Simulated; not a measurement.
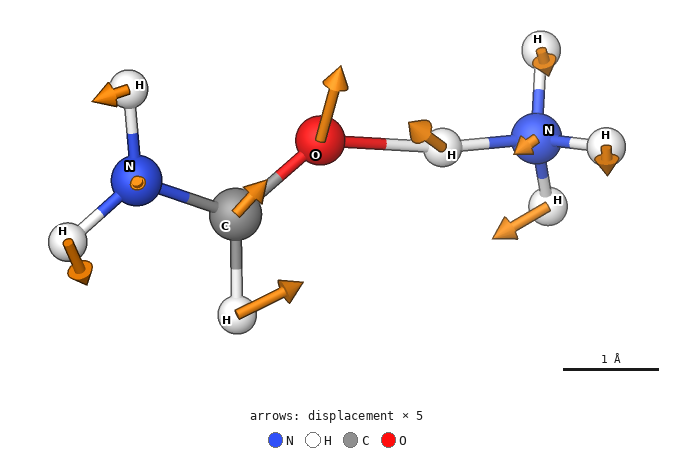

A relaxation of CH$_{7}$N$_{2}$O (charge +1) (coarse preliminary run). The starting structure is drawn; orange arrows show the displacements, 5 times their true length. The two geometries are superimposed by the best rigid fit.

Style: ball-and-stick. Shown at a tilt.

The calculation used an electronic-structure code, RKS PBE-D4/def2-SVP.

Input
```yaml
crystal:
  periodic: [false, false, false]
  atoms:
    - {symbol: N, position_ang: [0.135600, 0.045800, -2.285300]}
    - {symbol: H, position_ang: [-0.044100, 1.006500, -2.587100]}
    - {symbol: H, position_ang: [1.074900, -0.235800, -2.568000]}
    - {symbol: H, position_ang: [-0.554700, -0.576800, -2.711500]}
    - {symbol: H, position_ang: [0.012500, -0.015200, -1.184000]}
    - {symbol: N, position_ang: [-0.417500, -0.060500, 2.488600]}
    - {symbol: C, position_ang: [0.210400, -0.009700, 1.331400]}
    - {symbol: O, position_ang: [-0.360300, -0.092800, 0.244900]}
    - {symbol: H, position_ang: [-1.423100, -0.174800, 2.500800]}
    - {symbol: H, position_ang: [0.066000, 0.003700, 3.369500]}
    - {symbol: H, position_ang: [1.300200, 0.109600, 1.400800]}
basis:
  gaussian: {orbitals: def2-SVP}
total_charge: 1
hamiltonian: {xc: pbe, dispersion: d4}
relax: {f_tol: 0.03, max_steps: 250}
```

Launched with:
```bash
dft run in.yaml --threads 4 --pin off --events-out ev --progress --plain --max-ram 9574MiB
```

### What did the optimiser do to the structure, and how much energy did it gain?

The largest move after the best rigid fit is that of O8, 0.18 Å. By element the largest moves are O 0.18 Å, H 0.16 Å, C 0.10 Å, N 0.06 Å. Some distances before and after: H5–O8 1.479 → 1.379 Å, N1–H5 1.110 → 1.162 Å, C7–O8 1.230 → 1.251 Å, C7–H11 1.099 → 1.118 Å. After 8 geometry steps the energy has fallen by 1.59 kcal/mol. Largest force component: 1.4 eV/Å at the start, 0.011 eV/Å at the end.

Time and hardware: the run behind this (11 atoms in its input) needed 8.5 s on 4 threads of Arm Neoverse V1. The host was shared with other jobs. The program was a development build.
